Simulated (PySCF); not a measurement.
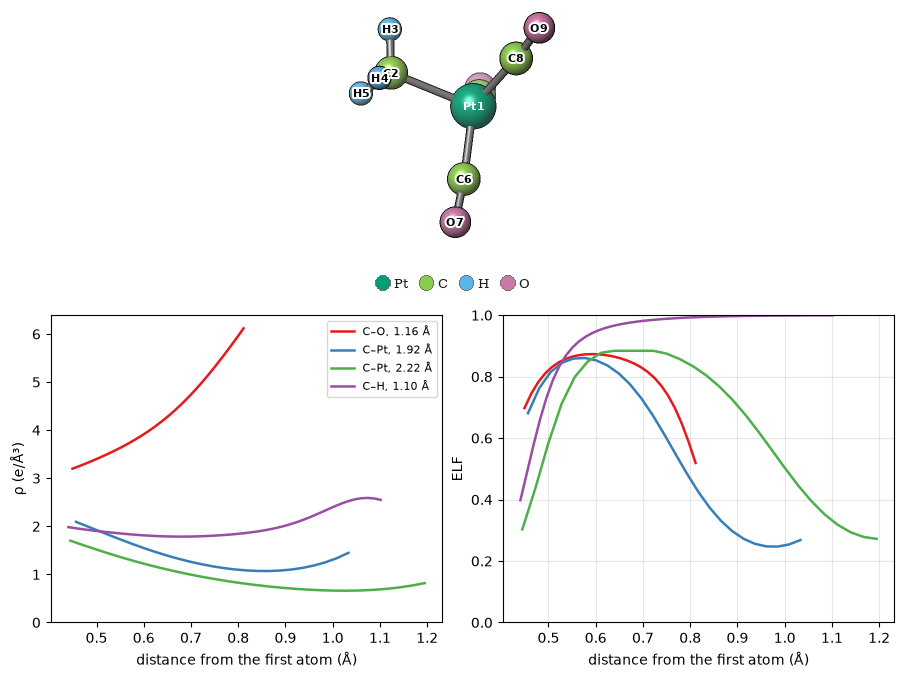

Figure 1: C4H3O3Pt (SMILES [CH3][Pt-](<-[C-]#[O+])(<-[C-]#[O+])<-[C-]#[O+]) (charge −1). Electron density and electron localisation function along straight lines between neighbouring atoms. The curves leave out the atomic cores. The structure is drawn too.

Geometry: PBE0-D3(BJ)/def2-SVP; core potentials replace the inner electrons of Pt.

Theory: CAM-B3LYP/def2-SVPD, SCF density, gas phase, scalar-relativistic core potentials on the heavy atoms (PySCF 2.14.0).

The calculation's input:

```
{"job": {"kind": "uv", "xc": "CAM-B3LYP", "basis": "def2-SVPD", "ip": false, "nstates": 10}, "charge": -1, "multiplicity": 1}
Pt     0.034517    -0.008836    -0.682439
C     -0.020297    -0.005240     1.539566
H     -1.055390     0.075908     1.906973
H      0.552891     0.842872     1.945982
H      0.413204    -0.932856     1.945644
C      1.934844    -0.013091    -0.988314
O      3.088704    -0.013033    -1.099656
C     -0.913588     1.619972    -1.061364
O     -1.505725     2.605015    -1.211916
C     -0.918146    -1.636531    -1.055973
O     -1.512955    -2.619681    -1.207614
```

Command:

```sh
OMP_NUM_THREADS=1 python probes_run.py task.json out
```

What can be read from the curves?

C–O (1.16 Å): the density is about 3.8 e/Å³ at the midpoint; the ELF peaks at about 0.85 between the atoms (a short, multiple covalent bond).
C–Pt (1.92 Å): ρ is about 1.2 e/Å³ halfway; the ELF peaks at about 0.85 in the valence shell of C, 0.6 Å from its nucleus, and drops to about 0.25 between the two atoms.
C–Pt (2.22 Å): the density is about 0.7 e/Å³ at the midpoint; the ELF peaks at about 0.90 in the valence shell of C, 0.6 Å from its nucleus, and is about 0.30 at the midpoint.
C–H (1.10 Å): the density is about 1.9 e/Å³ at the midpoint; the ELF climbs to about 1 towards the hydrogen, as it does in any bond to H (a covalent bond by its length).

Run time: the TDDFT CAM-B3LYP/def2-SVPD run behind this (11 atoms in its input) needed 76 s of wall time on one thread of AMD EPYC 7R43, with a peak memory of 1.1 GiB. The host was shared with other jobs.
